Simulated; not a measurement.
# MoCS2O: single-point calculation

- system: MoCS2O (slab, 5 atoms in the cell)
- method: DFT PBE+D3(BJ), scalar-relativistic, plane waves, PAW, PAW set soft_1, no spin polarisation

Figures and captions count atoms from 1; the log counts them from 0 in places.

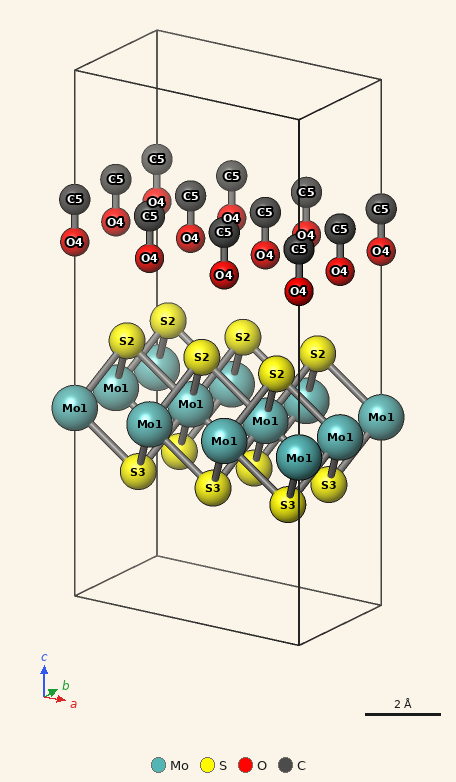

Fig. 1: The structure (ball-and-stick view of the 3 × 2 repeat of the cell, with the vacuum cut short, seen slightly off an axis; atoms are numbered from 1 in the order of the input).

### Input file
```yaml
crystal:
  lattice:
    - [3.1348192647, 0.0, 0.0]
    - [-1.5674096324, 2.7148331195, 0.0]
    - [0.0, 0.0, 22.1689729337]
  atoms:
    - { symbol: Mo, position: [0.0, 0.0, 0.2530332137] }
    - { symbol: S, position: [0.3333333333, 0.6666666667, 0.3256340722] }
    - { symbol: S, position: [0.6666666667, 0.3333333333, 0.1804323553] }
    - { symbol: O, position: [1.0, 1.0, 0.4564475298] }
    - { symbol: C, position: [1.0, 1.0, 0.5083218319] }
basis:
  ecutwfc: 420
kpoints:
  mp_grid: { grid: [9, 9, 1] }
hamiltonian:
  xc: pbe
  pseudopotentials: { kind: paw, paw: { folder: soft_1 } }
  dispersion: d3bj
scf:
  occupations: { method: gaussian, width: 0.1 }
output:
  forces: true
  eigenvalues: true
  write_density: true
  write_potential: true
  elf: true
  volumetric_format: npy
efield:
  axis: 3
  dipole_correction: true
  ramp_width: 0.04
```

Hardware: 1 thread of Arm Neoverse N1, 98 GiB of memory available, shared host.

Launch command:
```bash
dft run input.yaml --threads 1 --pin off --max-ram 3072MiB --backend cpu --events-out ev --progress --plain --runs-dir out
```

### The program's output
```
Engine: dft, aarch64-unknown-linux-gnu
Pseudopotentials: kind: paw
Pseudopotential: Mo, paw, valence charge 14, recommended cutoff 420 eV (normal), [file]
Pseudopotential: S, paw, valence charge 6, recommended cutoff 420 eV (normal), [file]
Pseudopotential: O, paw, valence charge 6, recommended cutoff 420 eV (normal), [file]
Pseudopotential: C, paw, valence charge 4, recommended cutoff 420 eV (normal), [file]
Functional definition: PBE
  parameter kappa = 0.804
  parameter beta = 0.06672455060314922
  exchange = pbe_x(kappa = kappa, mu = beta*pi^2/3)
  correlation = pbe_c(beta = beta)
Crystal: 5 atoms, lattice volume = 188.669 Å³
Basis set: ecut = 420 eV, 3675 PW (Γ), exchange–correlation on 48×48×300 points (8 copies of the dense FFT grid, shifted against one another)
Bands: 23, of which v1, the nominal top of the filled ones, is band 18 counted from 1 (17 counted from 0)
Symmetry: 6 space group operations
Space group: P3m1 (ITA 156), of the structure as read, at distance tolerance 5.7e-5 Å
k-points: 12 of 81 (time reversal used)
Non-local potential: Mo, projectors of the file, l = 0: 3, l = 1: 2, l = 2: 2, l = 3: 1
Non-local potential: S, projectors of the file, l = 0: 2, l = 1: 2, l = 2: 1
Non-local potential: O, projectors of the file, l = 0: 2, l = 1: 2, l = 2: 1
Non-local potential: C, projectors of the file, l = 0: 2, l = 1: 2, l = 2: 1
PAW form: soft (Blöchl's): semilocal exchange-correlation on the pseudo side does not see the compensation charge
PAW one-centre angular grid: Mo, 590 points (default); XC on 64 Gauss nodes
PAW one-centre angular grid: S, 110 points (default); XC on 64 Gauss nodes
PAW one-centre angular grid: O, 110 points (default); XC on 64 Gauss nodes
PAW one-centre angular grid: C, 110 points (default); XC on 64 Gauss nodes
Initial wavefunctions: pseudopotential atomic-orbital guess
Functional: x = pbe(κ = 0.804, μ = 0.2195149727645171), c = pbe(β = 0.06672455060314922)
SCF iter   1: F=—  HF=-7581.853713 eV  |F-HF|=—  |Δ(HF+E_count)|=         —  Δρ=6.49e-2  dr2=9.93e0  ethr=3.10e-3  p=-0.000 e·Å  D=-3.32e-8 V/Å  ΔV_dip=0.00 eV  dr2_dipole=6.35e-3  V_vac-E_F(+/−)=5.50/5.50 eV  ⟨swp⟩=10.7  Hψ=1791  notcnv=0
efield: sawtooth ramp at fractional position 0.8244 (placed from the atoms, in the widest stretch of the axis that holds none; the zero of the levels goes with the place), width 0.0400; the density the first Hamiltonian is built on has a dipole p = -0.000 e·Å; the dipole correction subtracts the counter field D = -3.32e-8 V/Å, which shifts the + side's vacuum level by +0.00 eV against the − side's; the planar-averaged density in the ramp window peaks in size at 2.0e-6 e/Å³
preconditioner: auto → LDOS  [metal: Δε(μ)=0.008 eV  Ē_g=8.861 eV  σ=0.100 eV  W_gap=0.04  n_scr=14 (ndim 8)  ℏωp=13.8 eV  f_vac=0.522  D(μ)=1.82/eV (n_scr^D=8)  β→1.0]
SCF iter   2: F=—  HF=-7582.532154 eV  |F-HF|=—  |Δ(HF+E_count)|=   6.78e-1  Δρ=8.96e-2  dr2=1.74e1  ethr=3.10e-3  p=0.088 e·Å  D=8.49e-2 V/Å  ΔV_dip=-1.88 eV  dr2_dipole=6.27e-1  V_vac-E_F(+/−)=2.79/4.67 eV  ⟨swp⟩=4.0  Hψ=885  notcnv=0  defer=7
SCF iter   3: F=—  HF=-7579.843843 eV  |F-HF|=—  |Δ(HF+E_count)|=    2.69e0  Δρ=2.02e-2  dr2=1.10e0  ethr=3.10e-3  p=-0.079 e·Å  D=-7.54e-2 V/Å  ΔV_dip=1.67 eV  dr2_dipole=2.93e-2  V_vac-E_F(+/−)=6.77/5.10 eV  ⟨swp⟩=4.1  Hψ=801  notcnv=0  defer=5
SCF iter   4: F=—  HF=-7579.627968 eV  |F-HF|=—  |Δ(HF+E_count)|=   2.16e-1  Δρ=5.93e-3  dr2=4.20e-2  ethr=3.05e-3  p=-0.025 e·Å  D=-2.45e-2 V/Å  ΔV_dip=0.54 eV  dr2_dipole=1.95e-5  V_vac-E_F(+/−)=5.78/5.23 eV  ⟨swp⟩=2.5  Hψ=584  notcnv=0  defer=5
SCF iter   5: F=—  HF=-7579.627831 eV  |F-HF|=—  |Δ(HF+E_count)|=   1.36e-4  Δρ=1.40e-3  dr2=3.43e-3  ethr=1.17e-4  p=-0.017 e·Å  D=-1.62e-2 V/Å  ΔV_dip=0.36 eV  dr2_dipole=2.30e-4  V_vac-E_F(+/−)=5.50/5.14 eV  ⟨swp⟩=3.3  Hψ=619  notcnv=0  defer=6
SCF iter   6: F=—  HF=-7579.627698 eV  |F-HF|=—  |Δ(HF+E_count)|=   1.33e-4  Δρ=4.31e-4  dr2=2.95e-4  ethr=9.52e-6  p=-0.022 e·Å  D=-2.11e-2 V/Å  ΔV_dip=0.47 eV  dr2_dipole=1.57e-5  V_vac-E_F(+/−)=5.62/5.15 eV  ⟨swp⟩=2.3  Hψ=437  notcnv=0  defer=6
SCF iter   7: F=—  HF=-7579.627774 eV  |F-HF|=—  |Δ(HF+E_count)|=   7.63e-5  Δρ=8.69e-5  dr2=1.66e-5  ethr=8.18e-7  p=-0.024 e·Å  D=-2.27e-2 V/Å  ΔV_dip=0.50 eV  dr2_dipole=9.61e-8  V_vac-E_F(+/−)=5.65/5.15 eV  ⟨swp⟩=2.6  Hψ=528  notcnv=0  defer=6
SCF iter   8: F=—  HF=-7579.627782 eV  |F-HF|=—  |Δ(HF+E_count)|=   7.76e-6  Δρ=2.28e-5  dr2=7.69e-7  ethr=4.61e-8  p=-0.024 e·Å  D=-2.26e-2 V/Å  ΔV_dip=0.50 eV  dr2_dipole=1.12e-8  V_vac-E_F(+/−)=5.65/5.15 eV  ⟨swp⟩=2.1  Hψ=424  notcnv=0  defer=6
SCF iter   9: F=—  HF=-7579.627783 eV  |F-HF|=—  |Δ(HF+E_count)|=   5.42e-7  Δρ=6.80e-6  dr2=2.08e-7  ethr=2.78e-10  p=-0.024 e·Å  D=-2.25e-2 V/Å  ΔV_dip=0.50 eV  dr2_dipole=5.67e-9  V_vac-E_F(+/−)=5.65/5.15 eV  ⟨swp⟩=17.3  Hψ=2623  notcnv=0
SCF iter  10: F=-7579.627783 eV  HF=-7579.627783 eV  |F-HF|=6.65e-9  |Δ(HF+E_count)|=   2.22e-8  Δρ=1.34e-6  dr2=2.19e-9  ethr=2.78e-10  p=-0.023 e·Å  D=-2.25e-2 V/Å  ΔV_dip=0.50 eV  dr2_dipole=2.68e-12  V_vac-E_F(+/−)=5.65/5.15 eV  ⟨swp⟩=10.2  Hψ=1950  notcnv=0
SCF 1 converged in 10 iterations: F = -7579.627783 eV  dr2 = 2.19e-9
  greatest PAW one-centre occupation: 0.999 electrons in one spin orbital (limit 2), on the Mo atom at site 0 (counted from 0), in its partial waves of l = 0
```

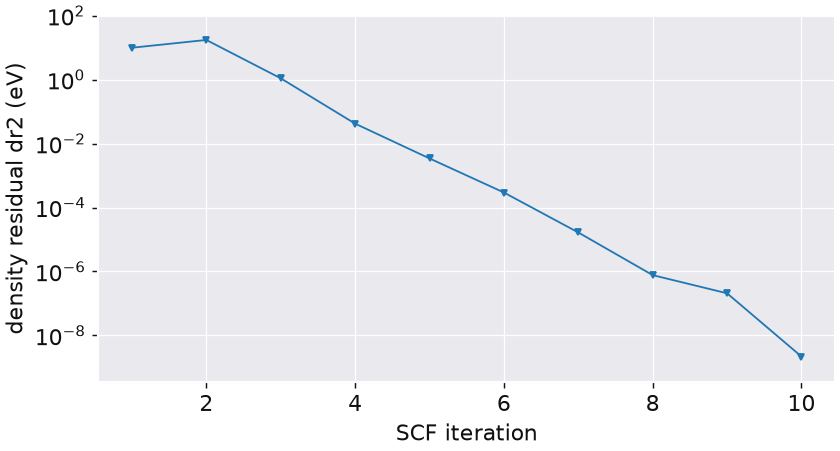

Fig. 2: Convergence of the self-consistent field: density residual dr2 against the SCF iteration. The residual falls almost steadily, with no more than small rises.

```
WARN: The input density's exchange-correlation potential varies sharply where the density is thin. Do not read a vacuum level from v_tot or v_xc, or from such a field of the output density. On a cell that repeats whose density bears no net charge and no dipole along the vacuum's axis use v_es (v_loc + v_h of the components); under efield.dipole_correction with no amplitude use v_es + v_field, which holds any external_charges[].barrier, or the levels of the report's work_function block, which leave it out; under a non-zero efield.amplitude the vacuum is tilted and has no level; on a cell that repeats and bears such a dipole with no correction it is tilted too, and efield.dipole_correction with no amplitude gives each side of its ramp a level where efield: is served; in a cell that repeats whose density bears a net charge (total_charge, or a fill off its count) it is curved and has none; of a slab under crystal.periodic whose density bears no net charge use v_es, which has a level on each side, short of where the two are joined; of another it falls or rises all the way out and has none; of a slab beside external_charges read slab_vacuum_level instead, which it has where they leave it neutral. The grid or the basis barely resolves most such structure, and the values can differ between equally converged runs; as a rule a tighter scf.convergence.dr2_threshold does not remove it. Where the density itself ripples (under the LDA too) a higher basis.ecutwfc lessens it. The files hold the spikes' plane waves up to the density's cutoff. Files: v_tot and the like, and their columns of v_z.tsv (output.write_potential); v_xc and the like, and their columns of v_comp_z.tsv (output.write_potential_components); where files of the output density stand in their place, no point of their own thin density is over the threshold below, and this is of outcome.potential() and, of a run that writes arrays (npy), the arrays of these names. Measured: with its Gaussian average of σ = 0.25 Å subtracted twice, the exchange-correlation potential is over 0.1 eV at 1 of the grid points where the equally averaged density (valence and model cores) is under 1e-3 e/Å³, and 0.136 eV at the most among them, at an averaged density of 1.2e-7 e/Å³. See output.write_potential in the manual, Limitations
SCF converged after 10 iterations
Free energy (F): -7579.627783 eV
Harris-Foulkes:  -7579.627783 eV  (|F-HF|=6.65e-9)
Internal energy: -7579.623198 eV  (E = F + TS)
E sigma→0 (E₀):  -7579.625490 eV
Entropy (-TS):   -0.004584 eV (-0.917 meV/atom)
Fermi energy:    0.455831 eV
Dipole field:    D = -0.022515 V/Å  (p = -0.023475 e·Å, saw-weighted, corrected)
Work function:   Φ+ = 5.6520 eV   Φ− = 5.1529 eV
Levels:          The Fermi level and band energies are counted from a zero that moves with the ramp; work functions are not
--- Per-component energies (eV) ---
  E_band       = -529.756974
  E_kinetic    = 877.944204
  E_local      = -22021.810644  (includes V_loc(G=0)·N_el)
  E_nonlocal   = 296.243118
  E_hartree    = 10537.679891
  E_xc         = -468.007610
  E_vxc        = -527.961446  (∫ρ·V_xc dr)
  E_paw        = -4690.768379  (= ΣΔE_a)
  E_vpaw       = -229.010595  (= ΣTr[D̂ρ^β])
  E_aug_tail   = 0.000815  (compensation charges beyond the density's cutoff)
  E_efield     = 0.000264  (sawtooth field / dipole correction)
  E_vefield    = -0.521933  (∫n·V_field dr)
  E_ewald      = 7890.291362
  E_disp       = -1.196220  (pairwise vdW)
  E_smearing   = -0.004584  (= −TS)
  E_closure    = -0.000000  (closes the sum)
  Σ components = -7579.627783   (vs F -7579.627783, Δ=0.00e0)
--- Forces (eV/Å), atoms counted from 1 ---
  atom   1  Mo    -0.00000000     0.00000000     0.02804112
  atom   2  S      0.00000000     0.00000000    -0.09065364
  atom   3  S     -0.00000000    -0.00000000     0.03604597
  atom   4  O     -0.00000000     0.00000000     1.55593374
  atom   5  C      0.00000000    -0.00000000    -1.52935064
  max |Σ_I F_I| component: 1.65e-5 eV/Å
--- Band table (eV; the first three rows and the last of 12) ---
  k-point 0: bands = ["-61.2324", "-35.3061", "-35.1667", "-35.1667", "-24.0432", "-14.4490", "-13.3380", "-9.3412", "-5.9516", "-5.7716", "-5.7716", "-4.9269", "-3.1695", "-3.1695", "-2.5241", "-0.5692", "-0.3124", "-0.3124", "0.4816", "0.4816", "3.7575", "3.7575", "4.4897"]
  k-point 1: bands = ["-61.2271", "-35.2961", "-35.2175", "-35.1783", "-24.0176", "-14.2490", "-13.2640", "-9.2874", "-6.0985", "-5.8119", "-5.6754", "-4.6852", "-3.8907", "-3.0622", "-2.0462", "-1.3362", "-0.8630", "-0.5479", "0.7126", "0.9810", "3.2126", "3.6727", "4.1209"]
  k-point 2: bands = ["-61.2137", "-35.3447", "-35.2704", "-35.2075", "-23.9520", "-13.7034", "-13.0586", "-9.1495", "-6.6335", "-5.9122", "-5.1113", "-4.5790", "-4.2240", "-3.3191", "-2.9638", "-1.7687", "-1.2914", "-0.8694", "0.9679", "1.3693", "2.9788", "3.2801", "3.6678"]
  k-point 11: bands = ["-61.1814", "-35.4613", "-35.4613", "-35.2091", "-23.7901", "-12.2023", "-12.1994", "-8.8095", "-6.9288", "-6.9257", "-5.1706", "-5.1699", "-4.9831", "-3.3984", "-3.3896", "-3.3633", "-3.1958", "0.9489", "0.9513", "1.5632", "2.3761", "2.3863", "3.8164"]
```

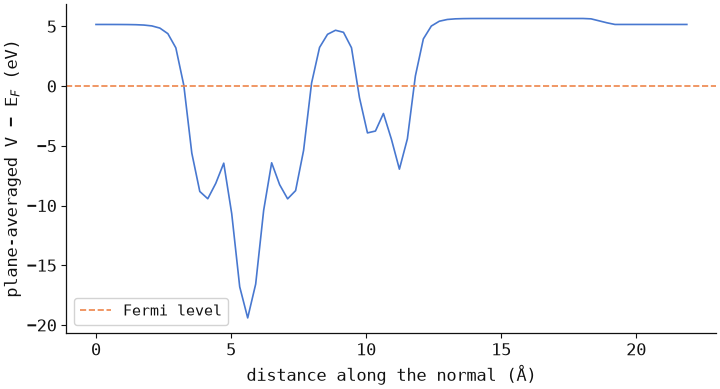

Fig. 3: Plane average of the electrostatic potential energy of an electron across the cell, from the Fermi level. The vacuum level lies 5.65 eV above the Fermi level on the upper side and 5.15 eV on the lower.

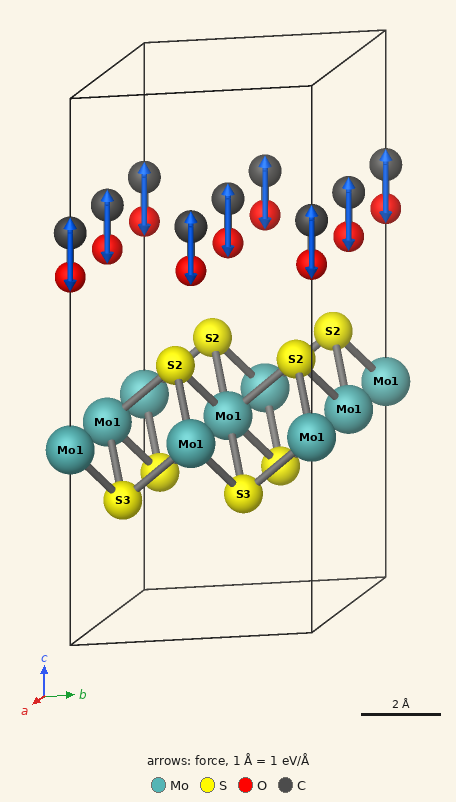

Fig. 4: Forces on the atoms as blue arrows (ball-and-stick view of the 2 × 2 repeat of the cell, with the vacuum cut short, seen slightly off an axis; atoms are numbered from 1 in the order of the input); the smallest are left out. The largest act on O4 (1.56 eV/Å); C5 (1.53 eV/Å). The geometry is not a stationary point of this energy.

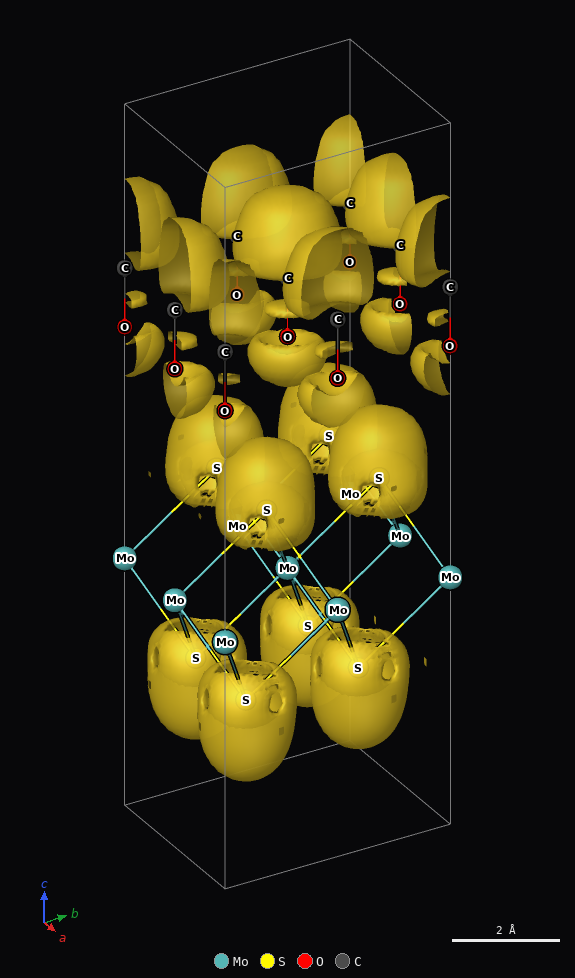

Fig. 5: Isosurface of the electron localisation function at 0.8 (yellow), seen slightly off an axis. Only the valence region is drawn (cores and ρ < 0.01 e/Å³ removed). Sticks mark near contacts. Counts are for one cell; the picture repeats the cell along the surface.  Values along the shortest contacts: C–O (1.15 Å): the ELF peaks at about 0.85 between the atoms (inside overlapping PAW spheres, so only a guide) (a multiple bond by its length, whose ELF region spreads away from the axis). Mo–S (2.42 Å): the ELF is about 0.40 at the midpoint. Core electrons are frozen (PAW), so the fields are smoothed inside the atomic spheres.

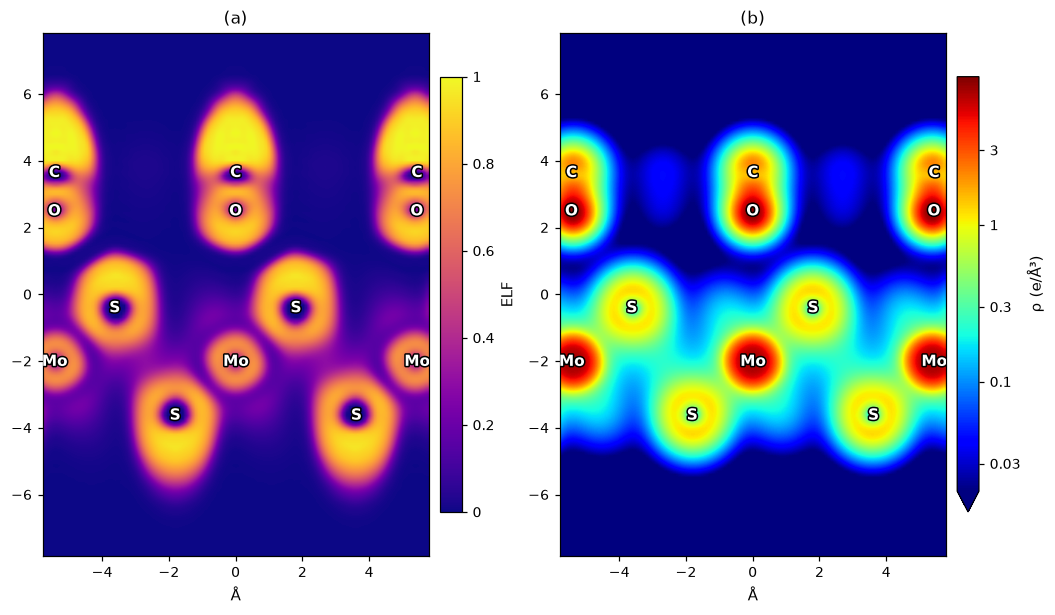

Fig. 6: (a) electron localisation function; (b) valence pseudo-density on the (110) plane of the calculation cell, a cut from vacuum to vacuum. Atoms in the plane: Mo, S, O and C. C–O (1.15 Å): ρ at the midpoint is about 4 e/Å³; the ELF peaks at about 0.85 between the atoms (inside overlapping PAW spheres, so only a guide); a double or triple bond. Mo–S (2.42 Å): ρ is about 0.56 e/Å³ halfway; the ELF is about 0.40 at the midpoint. The density dies away to nearly zero in the vacuum. The strong features right at Mo lie inside the PAW spheres (semicore, d or f shells) and say nothing about bonding.

### Summary

| quantity | value |
| --- | --- |
| outcome | converged |
| electrons treated | 36 |
| free energy | −7579.6278 eV |
| work function, top face | 5.65 eV |
| work function, bottom face | 5.15 eV |
| Fermi energy | 0.456 eV |
| gap on the k-point mesh | none (metallic) |
| work function (upper face) | 5.65 eV |
| largest force (length of the vector) | 1.556 eV/Å |
| wall time | 18 s |
| peak memory | 0.38 GiB |

Warnings of the run: the exchange-correlation potential is rough where the density is thin.
